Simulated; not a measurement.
# Al-Os-Al stack of (111) layers: lattice stability ahead of a resistivity run, part 2 of 3

Question: is the lattice of Al-Os-Al stack of (111) layers stable, and if so, what are its coupling constant and resistivity?

DFT LDA, scalar-relativistic, plane waves, PAW; PAW set soft_1.

So far. Step 4 (Tight relaxation): Little changed from the start: no atom moved by 0.005 Å and no cell edge by 0.1 %.

## (5) Phonons: q 2×2×1, k 6×6×1

Couplings are defined for a stable lattice alone, so phonons come first.

File input.yaml:

```yaml
crystal:
  lattice:
    - [2.7663729097, 0.0, 0.0]
    - [-1.3831864548, 2.3957492161, 0.0]
    - [0.0, 0.0, 32.6490652006]
  atoms:
    - { symbol: Al, position: [0.0, 0.0, 0.1743486352] }
    - { symbol: Os, position: [0.3333333333, 0.6666666667, 0.2362170234] }
    - { symbol: Al, position: [0.6666666667, 0.3333333333, 0.2980854116] }
  periodic: [true, true, false]
kpoints:
  mp_grid: { grid: [6, 6, 1] }
hamiltonian:
  xc: lda
  pseudopotentials: { kind: paw, paw: { folder: soft_1 }, xc_functional: pbe }
scf:
  occupations: { method: methfessel_paxton, width: 0.2 }
output:
  eigenvalues: true
phonons:
  method: dfpt
  qmesh: [2, 2, 1]
  temperatures: { t_max: 1000, t_step: 50 }
  qpath:
    path:
      - [0.0, 0.0, 0.0]
      - [0.5, 0.0, 0.0]
      - [0.33333333, 0.33333333, 0.0]
      - [0.0, 0.0, 0.0]
    npoints: 10
```

Command:

```bash
dft run input.yaml --threads 4 --pin off --max-ram 12288MiB --backend cpu --events-out ev --progress --plain --runs-dir out
```

Numbers of over 12 decimals in the logs are rounded to 6 here.

Log:

```text
Warning: crystal.symmetry: narrowed to the stabiliser of the run's FFT grids — unitary ops 12 → 6. A phonons.method: dfpt run fills in the rows of the dynamical matrix that it does not solve by its symmetry operations, which is exact only for operations that map its FFT grids onto themselves: filled in by any other, the frequencies could depend on the order in which like atoms are typed, or, by more than the grids' own error, on where the crystal sits among the grids' points. Excluded: 6 operations. The run can therefore solve more perturbations, solve them on more k-points, or both, and cost more. [rest of the remark cut]
[...]
Crystal: 3 atoms, lattice volume = 216.383 Å³
Basis set: ecut = 420 eV, 4237 PW (Γ), exchange–correlation on 40×40×450 points (8 copies of the dense FFT grid, shifted against one another)
Bands: 15, of which v1, the nominal top of the filled ones, is band 11 counted from 1 (10 counted from 0)
Symmetry: 12 space group operations
k-points: 7 of 36 (irreducible under 6 space group operations, time reversal used)
[...]
SCF iter   1: F=—  HF=-12146.336096 eV  |F-HF|=—  |Δ(HF+E_count)|=         —  Δρ=2.52e-2  dr2=1.16e1  ethr=3.10e-3  ⟨swp⟩=15.3  Hψ=1170  notcnv=0
[...]
SCF iter  11: F=-12144.759503 eV  HF=-12144.759503 eV  |F-HF|=8.55e-11  |Δ(HF+E_count)|=  7.68e-10  S|Δr|=    0.00e0  Δρ=5.26e-8  dr2=7.99e-12  ethr=1.00e-12  ⟨swp⟩=16.1  Hψ=1041  notcnv=0
SCF 1 converged in 11 iterations: F = -12144.759503 eV  dr2 = 7.99e-12
[...]
phonons: the bands overlap, so this run is a metal and interpolates without the dipole-dipole term. If the crystal is really an insulator or semiconductor, its LO-TO splitting is missing
NSCF: frozen V_eff on 7 k-points
[...]
DFPT response loops at q = (0, 0, 0) (fractional): preconditioner auto → none (partly filled bands, converged f_vac=0.729); β = 0.50; Broyden in place of MSR1
[...]
SCF converged after 11 iterations
Stability not checked: this state was not tested for a lower state beside it, because cold or Methfessel-Paxton smearing, or corrected tetrahedra, fill the levels in a way that the test cannot read (fill_not_monotonic; see scf.lower_state_search)
Free energy (F): -12144.759503 eV
[...]
Internal energy: -12144.761532 eV  (E = F + TS)
E sigma→0 (E₀):  -12144.760011 eV
Entropy (-TS):   0.002029 eV (0.676 meV/atom)
Fermi energy:    -4.479776 eV
[...]
--- Band table (eV; the first three rows and the last of 7) ---
  k-point 0: bands = [... 7 lower, -7.1457, -6.9125, -6.9125, -6.2397, -4.2688, -4.2688, -1.1340, -0.6952]
  k-point 1: bands = [... 7 lower, -7.6628, -6.8127, -6.6624, -6.0180, -4.6070, -3.8657, -0.5350, 0.1918]
  k-point 2: bands = [... 7 lower, -7.5981, -6.9478, -5.5193, -5.2448, -3.7014, -3.0440, -1.2669, -0.1674]
  k-point 6: bands = [... 7 lower, -8.3958, -8.3749, -5.4421, -3.9001, -3.9001, -2.2019, -2.2019, -2.0708]
--- Phonons (Γ-DFPT): 6 representative perturbations + reference (Σ response iterations 28) ---
  ASR residual: 2.052e-4 → 0.000e0 eV/Å²; symmetrization residual: 5.496e-6 eV/Å²
  The last average, over the group as it would stand without the narrowing to the FFT grids, took up to 2.366e-6 eV/Å² of the zone centre's force constants
  ASR residual per site (eV/Å²): 7.08e-6 2.05e-4 2.25e-6
  Γ frequencies (cm⁻¹): 0.00 0.00 0.00 137.54 137.54 144.07 144.07 267.68 325.91
--- Phonons (arbitrary-q DFPT): 2 irreducible q on the 2×2×1 mesh ---
  q = [0.0000, 0.0000, 0.0000] (star 1, of the zone-centre solve; hermiticity 6.69e-7, symmetrization 6.68e-12, taken by the last average 1.44e-7): -0.00 -0.00 0.00 137.54 137.54 144.07 144.07 267.68 325.91
  q = [0.0000, -0.5000, 0.0000] (star 3, 9 solved perturbations on 13 of 36 k-point pairs; hermiticity 9.26e-7, symmetrization 7.43e-8, taken by the last average 9.15e-8): -105.67 123.78 160.73 217.87 226.57 251.26 283.26 328.76 365.64
  sum rule: each row above includes the acoustic sum rule's correction from the zone centre's row sums; it moved no ω² by more than (0.54 cm⁻¹)²
  mesh force constants: q→R imaginary residual 1.56e-17; ASR residual 2.052e-4 → 0.000e0 eV/Å²; symmetrization residual 1.066e-14 eV/Å²
  interpolated dispersion: 31 rows × 9 modes
  density of states and harmonic sums: on the 26×26×1 q-mesh, interpolated from the force constants of a 2×2×1 supercell (no non-analytic term)
  largest difference from the sums on the solved wave vectors: F 7.79e-2 eV, S 1.21e-4 and C_V 4.28e-5 eV/K
  zero-point energy: 0.112746 eV/cell   skipped modes (ω ≤ 0): 72, of them read as no rigid motion or as one in doubt: 69 (9.985e-1 modes/cell left out, lowest -122.77 cm⁻¹)   left out of the sums: 1.11e-1 of the cell's modes: C_V's classical limit lies that fraction below 3 k_B per atom; for a crystal, a wire or a layer, F and S can be off by more, and a phonons.interpolated_qmesh denser along its periods is the remedy for the sampling
```

Run time: 25 s. Hardware: 4 threads of Arm Neoverse V1, shared host; peak memory 0.61 GiB.

Numbers from this step:

```yaml
share_of_imaginary_modes_in_the_plain_interpolation_between_solved_wavevectors: 0.1109
highest_frequency_solved_or_plainly_interpolated: 365.6 cm⁻¹
```

Solved on the 2×2×1 mesh alone; all other wavevectors are interpolated. Phonon branches along the path, in cm⁻¹:

| point | branch 1 | branch 2 | branch 3 | branch 4 | branch 5 | branch 6 | branch 7 | branch 8 | branch 9 |
| --- | --- | --- | --- | --- | --- | --- | --- | --- | --- |
| Γ | 0 | 0 | 0 | 138 | 138 | 144 | 144 | 268 | 326 |
| M | -106 | 124 | 161 | 218 | 227 | 251 | 283 | 329 | 366 |
| K | -123 | 152 | 152 | 266 | 266 | 298 | 304 | 304 | 316 |
| Γ | 0 | 0 | 0 | 138 | 138 | 144 | 144 | 268 | 326 |

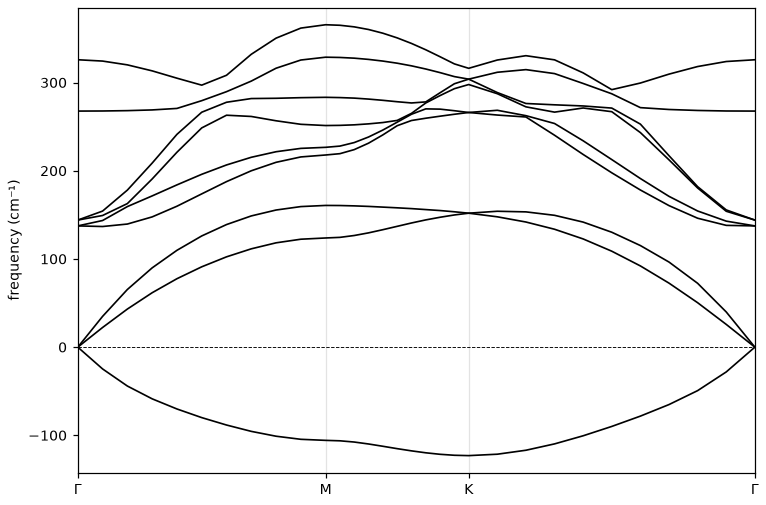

Phonon branches along the path.

Lowest modes at the softest wavevector of the mesh. Modes at q = (0.500, 0.000, 0.000), with each element's share of the kinetic energy (negative means imaginary):

| mode | frequency (cm⁻¹) | Al % | Os % |
| --- | --- | --- | --- |
| 1 | -105.7 | 5 | 95 |
| 2 | 123.8 | 10 | 90 |
| 3 | 160.7 | 22 | 78 |
| 4 | 217.9 | 90 | 10 |
| 5 | 226.6 | 100 | 0 |
| 6 | 251.3 | 100 | 0 |

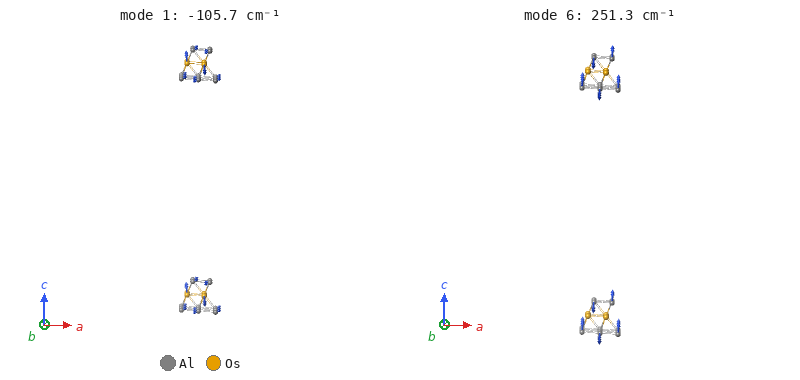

Displacement patterns of modes 1 and 6 at q = (0.500, 0.000, 0.000); arrows are exaggerated. 2×2×2 cells are drawn. Some periodic images of atoms are drawn too.

Among the solved wavevectors the lowest mode, translations apart, is -106 cm⁻¹, imaginary.

## (6) Lattice stability: q 3×3×1, k 9×9×1

An imaginary mode on so few k-points may come from the sampling, so the phonons are repeated with another q and k mesh.

input.yaml: that of step 5 with these lines changed.

```diff
@@ -11,3 +11,3 @@
 kpoints:
-  mp_grid: { grid: [6, 6, 1] }
+  mp_grid: { grid: [9, 9, 1] }
 hamiltonian:
@@ -21,3 +21,3 @@
   method: dfpt
-  qmesh: [2, 2, 1]
+  qmesh: [3, 3, 1]
   temperatures: { t_max: 1000, t_step: 50 }
```

Log:

```text
[...]
Crystal: 3 atoms, lattice volume = 216.383 Å³
Basis set: ecut = 420 eV, 4237 PW (Γ), exchange–correlation on 40×40×450 points (8 copies of the dense FFT grid, shifted against one another)
Bands: 15, of which v1, the nominal top of the filled ones, is band 11 counted from 1 (10 counted from 0)
Symmetry: 12 space group operations
k-points: 12 of 81 (irreducible under 6 space group operations, time reversal used)
[...]
SCF iter   1: F=—  HF=-12146.407995 eV  |F-HF|=—  |Δ(HF+E_count)|=         —  Δρ=2.49e-2  dr2=1.15e1  ethr=3.10e-3  ⟨swp⟩=15.2  Hψ=2023  notcnv=0
[...]
SCF iter  12: F=-12144.780434 eV  HF=-12144.780434 eV  |F-HF|=2.18e-11  |Δ(HF+E_count)|=  1.75e-10  S|Δr|=    0.00e0  Δρ=2.73e-8  dr2=2.36e-12  ethr=1.00e-12  ⟨swp⟩=15.4  Hψ=1714  notcnv=0
SCF 1 converged in 12 iterations: F = -12144.780434 eV  dr2 = 2.36e-12
[...]
WARN: eigensolver did not converge in 4 slots of this pass, the one above among them; of largest residual over every band (k=8): 1 band(s) unlocked (lowest unlocked band 14, counted from 0; max residual 4.88e-4 eV among the unlocked bands, 4.88e-4 eV over every band); of lowest unlocked band (k=2): band 14
[...]
SCF converged after 12 iterations
[...]
Free energy (F): -12144.780434 eV
[...]
Internal energy: -12144.778642 eV  (E = F + TS)
E sigma→0 (E₀):  -12144.779986 eV
Entropy (-TS):   -0.001792 eV (-0.597 meV/atom)
Fermi energy:    -4.242179 eV
[...]
--- Band table (eV; the first three rows and the last of 12) ---
  k-point 0: bands = [... 7 lower, -7.0815, -6.7319, -6.7319, -6.1947, -4.1211, -4.1211, -1.1216, -0.6870]
  k-point 1: bands = [... 7 lower, -7.1446, -6.8604, -6.4380, -6.3263, -4.2845, -3.9917, -0.8491, -0.2612]
  k-point 2: bands = [... 7 lower, -7.7024, -7.0174, -6.2650, -5.2000, -4.6496, -3.4722, -0.1021, 0.7488]
  k-point 11: bands = [... 7 lower, -8.2489, -8.2489, -5.3896, -3.8253, -3.8253, -2.1663, -2.1663, -1.9814]
[...]
ASR residual: 6.110e-5 → 0.000e0 eV/Å²; symmetrization residual: 2.451e-6 eV/Å²
[...]
ASR residual per site (eV/Å²): 4.75e-6 6.11e-5 4.58e-6
  Γ frequencies (cm⁻¹): 0.00 0.00 0.00 136.28 136.28 144.65 144.65 265.59 317.07
--- Phonons (arbitrary-q DFPT): 3 irreducible q on the 3×3×1 mesh ---
[...]
q = [0.3333, 0.3333, 0.0000] (star 2, 6 solved perturbations in 192 linear systems a pass and spin channel, the states on 45 of 81 k-point pairs; hermiticity 5.52e-7, symmetrization 4.95e-8, taken by the last average 1.89e-8): -74.03 151.68 151.68 271.71 271.71 274.67 274.67 300.44 336.83
[...]
interpolated dispersion: 31 rows × 9 modes
[...]
```

Elapsed: 79 s, on 4 threads; peak memory 0.75 GiB; 5.1 min of CPU time.

Numbers from this step:

```yaml
share_of_imaginary_modes_in_the_plain_interpolation_between_solved_wavevectors: 0.0307
highest_frequency_solved_or_plainly_interpolated: 367.8 cm⁻¹
```

Solved on the 3×3×1 mesh alone; all other wavevectors are interpolated. Phonon branches along the path, in cm⁻¹:

| point | branch 1 | branch 2 | branch 3 | branch 4 | branch 5 | branch 6 | branch 7 | branch 8 | branch 9 |
| --- | --- | --- | --- | --- | --- | --- | --- | --- | --- |
| Γ | 0 | 0 | 0 | 136 | 136 | 145 | 145 | 266 | 317 |
| M | 36 | 135 | 155 | 215 | 221 | 257 | 286 | 319 | 368 |
| K | -74 | 152 | 152 | 272 | 272 | 275 | 275 | 300 | 337 |
| Γ | 0 | 0 | 0 | 136 | 136 | 145 | 145 | 266 | 317 |

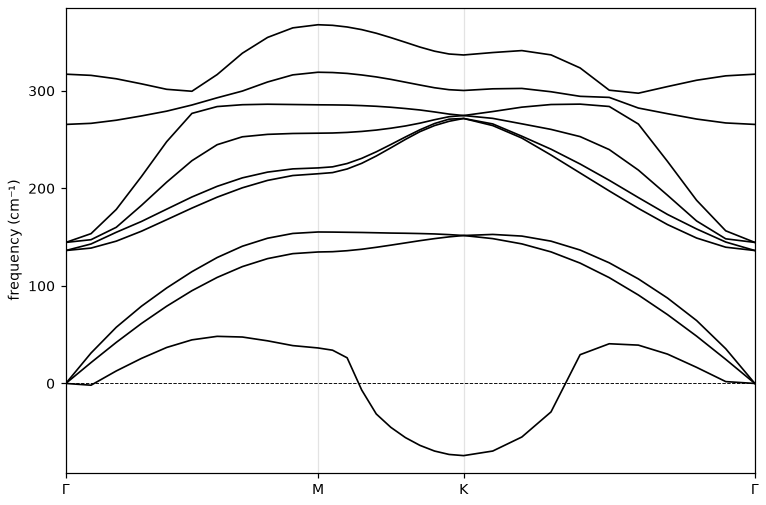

Phonon branches along the path.

Lowest modes at the softest wavevector of the mesh. The modes at q = (0.333, 0.333, 0.000) (shares of kinetic energy by element, %) (negative means imaginary):

| mode | frequency (cm⁻¹) | Al % | Os % |
| --- | --- | --- | --- |
| 1 | -74.0 | 4 | 96 |
| 2 | 151.7 | 22 | 78 |
| 3 | 151.7 | 22 | 78 |
| 4 | 271.7 | 88 | 12 |
| 5 | 271.7 | 88 | 12 |
| 6 | 274.7 | 89 | 11 |

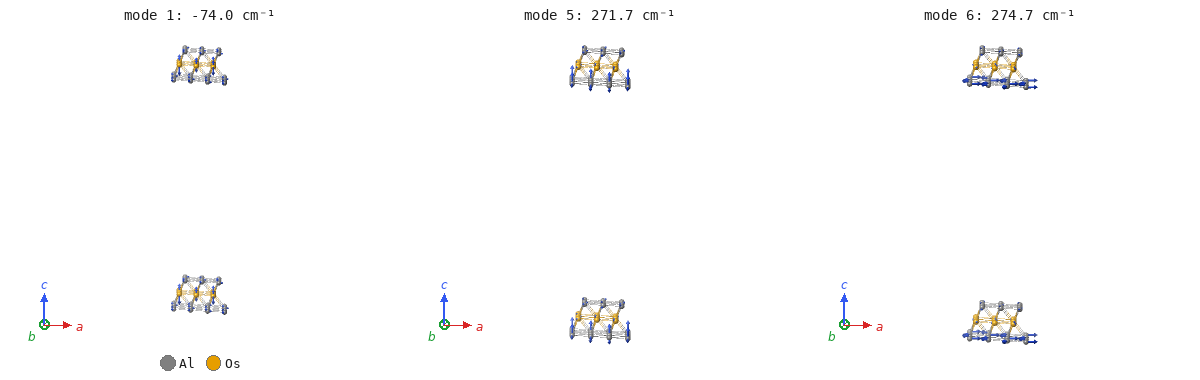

Displacement patterns of modes 1, 5 and 6 at q = (0.333, 0.333, 0.000); arrows are exaggerated. 3×3×2 cells are drawn. Some periodic images of atoms are drawn too.

The modes has structure finer than the step of the table below, so its rows give means over 25 cm⁻¹, whole bins alone (the curve runs from -84 to 388 cm⁻¹). Peaks (cm⁻¹: height): Al 153.5: 0.0206, 221.8: 0.0363, 257.5: 0.0563, 284.2: 0.0733, 302.0: 0.0464, 340.6: 0.0218; Os -30.6: 0.00725, 40.7: 0.0288, 150.6: 0.0381, 284.2: 0.0151.

Phonopy on the run's constants, 21x21x1 mesh, Gaussian sigma 3.4 cm⁻¹. The modes by wavenumber; means over each step; values in 1/cm⁻¹/cell:

| wavenumber (cm⁻¹) | Al | Os |
| --- | --- | --- |
| -50 | 2.5e-4 | 0.00438 |
| -25 | 2.7e-4 | 0.00357 |
| 0 | 4.5e-4 | 0.00222 |
| 25 | 0.00222 | 0.0125 |
| 50 | 0.00254 | 0.0143 |
| 75 | 8.5e-4 | 0.00577 |
| 100 | 0.00131 | 0.00976 |
| 125 | 0.00386 | 0.0215 |
| 150 | 0.0148 | 0.0264 |
| 175 | 0.0133 | 0.00106 |
| 200 | 0.0218 | 0.00151 |
| 225 | 0.0306 | 0.00199 |
| 250 | 0.0364 | 0.00164 |
| 275 | 0.0399 | 0.00538 |
| 300 | 0.0388 | 0.00501 |
| 325 | 0.0136 | 6.3e-4 |
| 350 | 0.0164 | 1.3e-5 |
| 375 | 0.00261 | 0 |

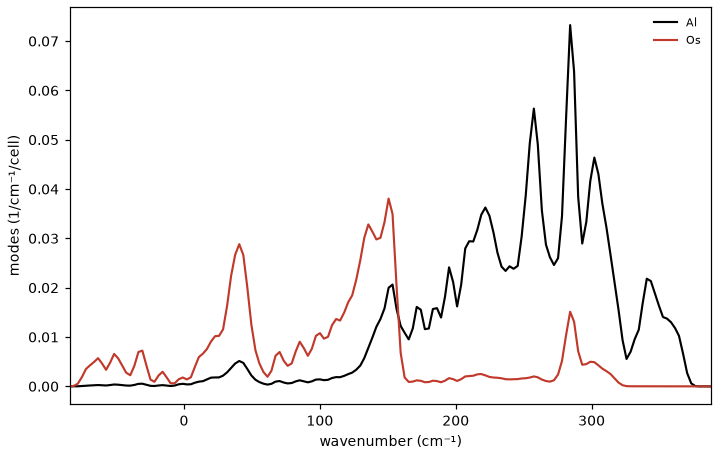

Modes against wavenumber.

No LO-TO term; unit eigenvectors of the mass-weighted matrix. Modes at Γ, with each element's share of the kinetic energy:

| mode | frequency (cm⁻¹) | symmetry | Al % | Os % |
| --- | --- | --- | --- | --- |
| 1 | 0.0 | unnamed | 22 | 78 |
| 2 | 0.0 | unnamed | 22 | 78 |
| 3 | 0.0 | unnamed | 22 | 78 |
| 4 | 136.3 | Eg | 100 | 0 |
| 5 | 136.3 | Eg | 100 | 0 |
| 6 | 144.6 | Eu | 78 | 22 |
| 7 | 144.6 | Eu | 78 | 22 |
| 8 | 265.6 | A1g | 100 | 0 |
| 9 | 317.1 | A2u | 78 | 22 |

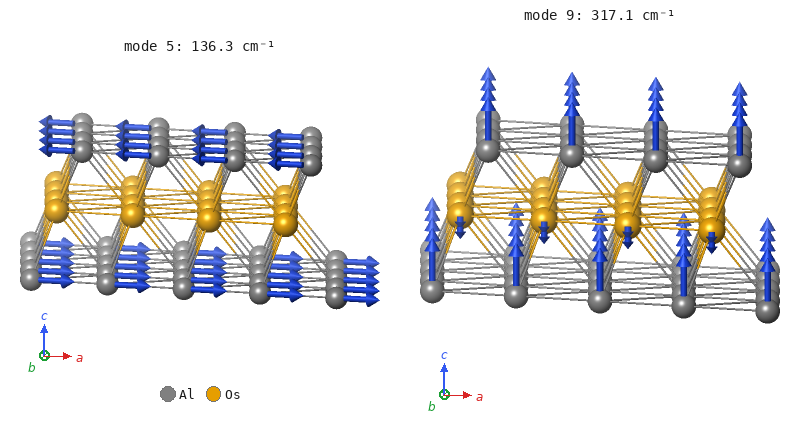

Displacement patterns of modes 5 and 9 at Γ; arrows are exaggerated. 4×4×1 cells are drawn. Some periodic images of atoms are drawn too.

Among the solved wavevectors the lowest mode, translations apart, is -74 cm⁻¹, imaginary.

(Part 2 of 3 ends here.)

[Logs are printed without paths, hosts, clocks, repeated set-up lines and the standing remarks that a program may print on its own settings, such as how far it seeks lower states.]

[Hosts, paths, dates, database ids (printed as entryN), source tags and the programs' standing remarks are cut or masked in the printed files.]
